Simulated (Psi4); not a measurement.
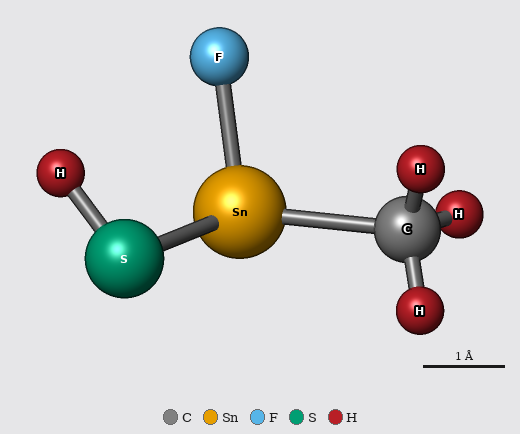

Figure 1. The input geometry (ball-and-stick view, seen at a tilt). Sticks mark near contacts.

Single-point calculation, with input and output: CH4FSSn

The run: single-point calculation of CH4FSSn, multiplicity 2, SMILES [CH3][Sn]([F])[SH]. Method and program: MP2/def2-SVPD, UHF, core potentials def2 (Psi4 1.11).

The geometry comes from this level: PBE0-D4/def2-TZVP.

### Input (calc.in)
```
memory 1600 mb

molecule {
  0 2
  C      0.587900     1.174700    -0.623700
  Sn    -0.909800     0.006200     0.421700
  F     -0.136000    -0.268900     2.180400
  S     -0.931500    -2.250500    -0.464200
  H      0.550800     2.206800    -0.281200
  H      0.398800     1.116500    -1.694800
  H      1.545400     0.717400    -0.372000
  H     -1.013300    -2.759300     0.777800
  symmetry c1
}

set {
  basis           def2-SVPD
  reference       uhf
  scf_type        df
  num_frozen_docc 11
  guess           huckel
}

energy_value, wavefunction = energy('mp2', return_wfn=True)
print_variables()
```

Machine: 1 thread of INTEL XEON PLATINUM @ 2.30GHz (Emerald Rapids), 24 GiB of memory available, shared host.

Launch command:
```bash
psi4 -n 1 calc.in calc.out
```

### What the program printed
```
Psi4 1.11 release

   => Loading Basis Set <=

    Name: DEF2-SVPD
    Role: ORBITAL
    Keyword: BASIS

    !!!  WARNING: ECP capability is in beta. Please check occupations closely.  !!!

         ---------------------------------------------------------
                                   SCF
                              UHF Reference
                        1 Threads,   1525 MiB Core
         ---------------------------------------------------------

  ==> Geometry <==

    Molecular point group: c1
    Full point group: C1

    Geometry (in Angstrom), charge = 0, multiplicity = 2:

       Center              X                  Y                   Z               Mass
    ------------   -----------------  -----------------  -----------------  -----------------
         C            1.298985438619     1.500699464617    -0.987943478393    12.000000000000
         SN          -0.198714561381     0.332199464617     0.057456521607   119.902201630000
         F            0.575085438619     0.057099464617     1.816156521607    18.998403162730
         S           -0.220414561381    -1.924500535383    -0.828443478393    31.972071174400
         H            1.261885438619     2.532799464617    -0.645443478393     1.007825032230
         H            1.109885438619     1.442499464617    -2.059043478393     1.007825032230
         H            2.256485438619     1.043399464617    -0.736243478393     1.007825032230
         H           -0.302214561381    -2.433300535383     0.413556521607     1.007825032230

  Running in c1 symmetry.

  Rotational constants: A =      0.13734  B =      0.07479  C =      0.05882 [cm^-1]
  Rotational constants: A =   4117.40619  B =   2242.06061  C =   1763.32787 [MHz]
  Nuclear repulsion =  253.606098325257733

  Charge       = 0
  Multiplicity = 2
  Electrons    = 57
  Nalpha       = 29
  Nbeta        = 28

  ==> Algorithm <==

  SCF Algorithm Type is DF.
  DIIS enabled.
  MOM disabled.
  Fractional occupation disabled.
  Guess Type is HUCKEL.
  Energy threshold   = 1.00e-08
  Density threshold  = 1.00e-08
  Integral threshold = 1.00e-12

  ==> Primary Basis <==

  Basis Set: DEF2-SVPD
    Blend: DEF2-SVPD
    Number of shells: 56
    Number of basis functions: 134
    Number of Cartesian functions: 143
    Spherical Harmonics?: true
    Max angular momentum: 2

  Core potential: DEF2-SVPD
    Number of shells: 4
    Number of ECP primitives: 18
    Number of ECP core electrons: 28
    Max angular momentum: 3

   => Loading Basis Set <=

    Name: (DEF2-SVPD AUX)
    Role: JKFIT
    Keyword: DF_BASIS_SCF

  ==> Integral Setup <==

  DFHelper Memory: AOs need 0.082 GiB; user supplied 1.118 GiB.
  SCF_SUBTYPE=INCORE selected. In-core MEM_DF algorithm will be used.
  Using in-core AOs.

  ==> MemDFJK: Density-Fitted J/K Matrices <==

    J tasked:                   Yes
    K tasked:                   Yes
    wK tasked:                   No
    Memory [MiB]:              1144
    Algorithm:                 Core
    Schwarz Cutoff:           1E-12
    Mask sparsity (%):       1.8824
    Fitting Condition:        1E-10

   => Auxiliary Basis Set <=

  Basis Set: (DEF2-SVPD AUX)
    Blend: DEF2-UNIVERSAL-JKFIT
    Number of shells: 158
    Number of basis functions: 570
    Number of Cartesian functions: 726
    Spherical Harmonics?: true
    Max angular momentum: 5

  Minimum eigenvalue in the overlap matrix is 5.8422837624E-04.
  Reciprocal condition number of the overlap matrix is 7.1897816122E-05.
    Using symmetric orthogonalization.

  ==> Pre-Iterations <==

   -------------------------------------------------------
    Irrep   Nso     Nmo     Nalpha   Nbeta   Ndocc  Nsocc
   -------------------------------------------------------
     A        134     134      29      28      28       1
   -------------------------------------------------------
    Total     134     134      29      28      28       1
   -------------------------------------------------------

  ==> Iterations <==

                           Total Energy        Delta E     RMS |[F,P]|

   @DF-UHF iter   1:  -749.31952420340065   -7.49320e+02   1.35036e-02 DIIS/ADIIS
   @DF-UHF iter   2:  -750.20248547114659   -8.82961e-01   3.65724e-03 DIIS/ADIIS
   @DF-UHF iter   3:  -750.31430188666013   -1.11816e-01   1.37066e-03 DIIS/ADIIS
   @DF-UHF iter   4:  -750.33306907606516   -1.87672e-02   2.53770e-04 DIIS/ADIIS
   @DF-UHF iter   5:  -750.33418448122904   -1.11541e-03   1.15800e-04 DIIS/ADIIS
   @DF-UHF iter   6:  -750.33443215953423   -2.47678e-04   4.46470e-05 DIIS
   @DF-UHF iter   7:  -750.33448613142946   -5.39719e-05   2.13415e-05 DIIS
   @DF-UHF iter   8:  -750.33450871205321   -2.25806e-05   1.09128e-05 DIIS
   @DF-UHF iter   9:  -750.33451721541019   -8.50336e-06   4.93192e-06 DIIS
   @DF-UHF iter  10:  -750.33451906924051   -1.85383e-06   2.33337e-06 DIIS
   @DF-UHF iter  11:  -750.33451946356922   -3.94329e-07   9.72082e-07 DIIS
   @DF-UHF iter  12:  -750.33451952714836   -6.35791e-08   4.58055e-07 DIIS
   @DF-UHF iter  13:  -750.33451954228769   -1.51393e-08   2.30599e-07 DIIS
   @DF-UHF iter  14:  -750.33451954673399   -4.44629e-09   9.91211e-08 DIIS
   @DF-UHF iter  15:  -750.33451954746715   -7.33166e-10   4.12506e-08 DIIS
   @DF-UHF iter  16:  -750.33451954758561   -1.18462e-10   1.60231e-08 DIIS
   @DF-UHF iter  17:  -750.33451954760142   -1.58025e-11   7.26350e-09 DIIS
  Energy and wave function converged.

  ==> Post-Iterations <==

   @Spin Contamination Metric:   1.599095728E-02
   @S^2 Expected:                7.500000000E-01
   @S^2 Observed:                7.659909573E-01
   @S   Expected:                5.000000000E-01
   @S   Observed:                5.000000000E-01

    Orbital Energies [Eh]
    ---------------------

    Alpha Occupied:

       1A    -91.931383     2A    -26.233664     3A    -11.262207
       4A     -8.963510     5A     -6.652727     6A     -6.650387
       7A     -6.648139     8A     -5.906289     9A     -4.097202
      10A     -4.094143    11A     -4.091490    12A     -1.497201
      13A     -1.363932    14A     -1.361433    15A     -1.358560
      16A     -1.357556    17A     -1.347402    18A     -0.967351
      19A     -0.951083    20A     -0.675977    21A     -0.604661
      22A     -0.600277    23A     -0.591686    24A     -0.588450
      25A     -0.561755    26A     -0.515291    27A     -0.441643
      28A     -0.395742    29A     -0.334821

    Alpha Virtual:

      30A      0.064794    31A      0.070813    32A      0.076169
      33A      0.095051    34A      0.115562    35A      0.120851
      36A      0.135950    37A      0.139381    38A      0.157345
      39A      0.165959    40A      0.174482    41A      0.183405
      42A      0.191705    43A      0.210647    44A      0.229540
      45A      0.250386    46A      0.255338    47A      0.264224
      48A      0.267122    49A      0.289561    50A      0.296044
      51A      0.307632    52A      0.334710    53A      0.353568
      54A      0.362039    55A      0.372367    56A      0.375039
      57A      0.393138    58A      0.399596    59A      0.415354
      60A      0.429459    61A      0.437773    62A      0.445025
      63A      0.450653    64A      0.454854    65A      0.473062
      66A      0.474962    67A      0.492815    68A      0.499597
      69A      0.516988    70A      0.526256    71A      0.542942
      72A      0.565802    73A      0.592724    74A      0.602462
      75A      0.619387    76A      0.646764    77A      0.657044
      78A      0.690467    79A      0.748047    80A      0.759583
      81A      0.797585    82A      0.848668    83A      0.860673
      84A      0.884342    85A      0.918260    86A      0.936973
      87A      0.979448    88A      0.999579    89A      1.029193
      90A      1.049930    91A      1.089188    92A      1.108012
      93A      1.121420    94A      1.142912    95A      1.164257
      96A      1.188452    97A      1.212674    98A      1.216704
      99A      1.246748   100A      1.273600   101A      1.289238
     102A      1.336522   103A      1.468244   104A      1.497835
     105A      1.772593   106A      1.795932   107A      1.818661
     108A      1.866837   109A      1.910727   110A      1.963419
     111A      2.028972   112A      2.092933   113A      2.113131
     114A      2.148237   115A      2.202385   116A      2.255389
     117A      2.315306   118A      2.337693   119A      2.533197
     120A      2.556834   121A      2.800607   122A      2.803671
     123A      3.114392   124A      3.382170   125A      3.387323
     126A      3.778626   127A      3.794125   128A      3.809581
     129A      3.827662   130A      3.851722   131A     15.679503
     132A     16.193813   133A     16.511960   134A     52.889202

    Beta Occupied:

       1A    -91.929847     2A    -26.231152     3A    -11.255189
       4A     -8.961830     5A     -6.649642     6A     -6.648143
       7A     -6.645267     8A     -5.901366     9A     -4.093493
      10A     -4.091886    11A     -4.087501    12A     -1.490807
      13A     -1.360630    14A     -1.355838    15A     -1.354457
      16A     -1.354079    17A     -1.343309    18A     -0.952115
      19A     -0.934716    20A     -0.652562    21A     -0.598193
      22A     -0.591985    23A     -0.587252    24A     -0.580615
      25A     -0.552026    26A     -0.487342    27A     -0.402252
      28A     -0.380990

    Beta Virtual:

      29A     -0.012194    30A      0.079008    31A      0.085319
      32A      0.086082    33A      0.101083    34A      0.120084
      35A      0.124025    36A      0.139191    37A      0.148425
      38A      0.159714    39A      0.175226    40A      0.177814
      41A      0.188093    42A      0.195909    43A      0.212216
      44A      0.238406    45A      0.253788    46A      0.265301
      47A      0.276166    48A      0.279598    49A      0.292881
      50A      0.298613    51A      0.311784    52A      0.341622
      53A      0.358731    54A      0.364120    55A      0.376691
      56A      0.381134    57A      0.398649    58A      0.408685
      59A      0.419270    60A      0.432479    61A      0.440966
      62A      0.447404    63A      0.451970    64A      0.457633
      65A      0.475895    66A      0.481333    67A      0.497817
      68A      0.504617    69A      0.523057    70A      0.530438
      71A      0.546597    72A      0.567785    73A      0.599245
      74A      0.612731    75A      0.632254    76A      0.656405
      77A      0.666633    78A      0.711510    79A      0.755517
      80A      0.766080    81A      0.808456    82A      0.859655
      83A      0.869724    84A      0.889660    85A      0.921016
      86A      0.940231    87A      0.985139    88A      1.003039
      89A      1.032198    90A      1.055122    91A      1.097784
      92A      1.118289    93A      1.128868    94A      1.153412
      95A      1.169176    96A      1.197211    97A      1.219492
      98A      1.227287    99A      1.250968   100A      1.276224
     101A      1.293575   102A      1.341715   103A      1.473116
     104A      1.500698   105A      1.776951   106A      1.802510
     107A      1.823444   108A      1.869805   109A      1.910447
     110A      1.963717   111A      2.029585   112A      2.096896
     113A      2.114321   114A      2.155855   115A      2.205426
     116A      2.262110   117A      2.323825   118A      2.344987
     119A      2.540309   120A      2.557722   121A      2.806555
     122A      2.808809   123A      3.117991   124A      3.386697
     125A      3.391426   126A      3.782356   127A      3.796101
     128A      3.815415   129A      3.830905   130A      3.853044
     131A     15.691459   132A     16.196293   133A     16.514248
     134A     52.891049

    Final Occupation by Irrep:
              A
    DOCC [    28 ]
    SOCC [     1 ]
    NA   [    29 ]
    NB   [    28 ]

  @DF-UHF Final Energy:  -750.33451954760142

   => Energetics <=

    Nuclear Repulsion Energy =            253.6060983252577330
    One-Electron Energy =               -1624.3607899156709209
    Two-Electron Energy =                 620.4201720428117142
    Total Energy =                       -750.3345195476014169

  UHF NO Occupations:
  HONO-2 :   27  A 1.9976267
  HONO-1 :   28  A 1.9950856
  HONO-0 :   29  A 1.0000000
  LUNO+0 :   30  A 0.0049144
  LUNO+1 :   31  A 0.0023733
  LUNO+2 :   32  A 0.0002007
  LUNO+3 :   33  A 0.0001333

Computation Completed

Properties will be evaluated at   0.000000,   0.000000,   0.000000 [a0]

Properties computed using the SCF density matrix

 Multipole Moments:

 ------------------------------------------------------------------------------------
     Multipole            Electronic (a.u.)      Nuclear  (a.u.)        Total (a.u.)
 ------------------------------------------------------------------------------------

 L = 1.  Multiply by 2.5417464519 to convert [e a0] to [Debye]
 Dipole X            :        -18.0565509           17.7584556           -0.2980953
 Dipole Y            :         22.3545058          -21.5053299            0.8491759
 Dipole Z            :          7.9517319           -8.6936440           -0.7419120
 Magnitude           :                                                    1.1663593

 ------------------------------------------------------------------------------------

	total time  =          2 seconds =       0.03 minutes

  //>>>>>>>>>>>>>>>>>>>>>>>>>>>>>>>>>>>//
  //               DFMP2               //
  //<<<<<<<<<<<<<<<<<<<<<<<<<<<<<<<<<<<//

   => Loading Basis Set <=

    Name: (DEF2-SVPD AUX)
    Role: RIFIT
    Keyword: DF_BASIS_MP2

	 --------------------------------------------------------
	                          DF-MP2
	      2nd-Order Density-Fitted Moller-Plesset Theory
	              UMP2 Wavefunction,   1 Threads

	 --------------------------------------------------------

	 --------------------------------------------------------
	                 NBF =   134, NAUX =   428
	 --------------------------------------------------------
	   CLASS    FOCC     OCC    AOCC    AVIR     VIR    FVIR
	   ALPHA      11      29      18     105     105       0
	    BETA      11      28      17     106     106       0
	 --------------------------------------------------------

	-----------------------------------------------------------
	 ==================> DF-MP2 Energies <====================
	-----------------------------------------------------------
	 Reference Energy          =    -750.3345195476014169 [Eh]
	 Singles Energy            =      -0.0000000000000000 [Eh]
	 Same-Spin Energy          =      -0.1546671028991086 [Eh]
	 Opposite-Spin Energy      =      -0.4420157024671882 [Eh]
	 Correlation Energy        =      -0.5966828053662967 [Eh]
	 Total Energy              =    -750.9312023529677163 [Eh]
	-----------------------------------------------------------
	 ================> DF-SCS-MP2 Energies <==================
	-----------------------------------------------------------
	 SCS Same-Spin Scale       =       0.3333333333333333 [-]
	 SCS Opposite-Spin Scale   =       1.2000000000000000 [-]
	 SCS Same-Spin Energy      =      -0.0515557009663695 [Eh]
	 SCS Opposite-Spin Energy  =      -0.5304188429606258 [Eh]
	 SCS Correlation Energy    =      -0.5819745439269953 [Eh]
	 SCS Total Energy          =    -750.9164940915284205 [Eh]
	-----------------------------------------------------------

	total time  =          1 seconds =       0.02 minutes

  Variable Map:
  ----------------------------------------------------------------------------
  "CURRENT CORRELATION ENERGY"           =>      -0.596682805366
  "CURRENT ENERGY"                       =>    -750.931202352968
  "CURRENT REFERENCE ENERGY"             =>    -750.334519547601
  "CUSTOM SCS-MP2 CORRELATION ENERGY"    =>      -0.581974543927
  "CUSTOM SCS-MP2 TOTAL ENERGY"          =>    -750.916494091528
  "DD SOLVATION ENERGY"                  =>       0.000000000000
  "HF KINETIC ENERGY"                    =>     619.123623819340
  "HF POTENTIAL ENERGY"                  =>   -1369.458143366941
  "HF TOTAL ENERGY"                      =>    -750.334519547601
  "HF VIRIAL RATIO"                      =>       2.211930042208
  "MP2 CORRELATION ENERGY"               =>      -0.596682805366
  "MP2 DOUBLES ENERGY"                   =>      -0.596682805366
  "MP2 OPPOSITE-SPIN CORRELATION ENERGY" =>      -0.442015702467
  "MP2 SAME-SPIN CORRELATION ENERGY"     =>      -0.154667102899
  "MP2 SINGLES ENERGY"                   =>      -0.000000000000
  "MP2 TOTAL ENERGY"                     =>    -750.931202352968
  "NUCLEAR REPULSION ENERGY"             =>     253.606098325258
  "ONE-ELECTRON ENERGY"                  =>   -1624.360789915671
  "PCM POLARIZATION ENERGY"              =>       0.000000000000
  "PE ENERGY"                            =>       0.000000000000
  "SCF ITERATION ENERGY"                 =>    -750.334519547601
  "SCF ITERATIONS"                       =>      17.000000000000
  "SCF TOTAL ENERGY"                     =>    -750.334519547601
  "SCS-MP2 CORRELATION ENERGY"           =>      -0.581974543927
  "SCS-MP2 TOTAL ENERGY"                 =>    -750.916494091528
  "TWO-ELECTRON ENERGY"                  =>     620.420172042812

  Array Variable Map:
  ----------------------------------------------------------------------------
  "CURRENT DIPOLE"                       =>      -0.298095285468 ... -0.741912028584 1 by 3
  "SCF DIPOLE"                           =>      -0.298095285468 ... -0.741912028584 1 by 3
  "SCF TOTAL ENERGIES"                   =>    -749.319524203401 ... -750.334519547601 1 by 17

    Psi4 run time: 0:00:02.82
```

### Summary

```csv
quantity,value
outcome,converged
total energy,−750.931202 hartree
SCF energy,−750.334520 hartree
MP2 energy,−750.931202 hartree
correlation energy,−0.596683 hartree
basis functions,134
⟨S²⟩,0.766
wall time,3.6 s
peak memory,0.28 GiB
```
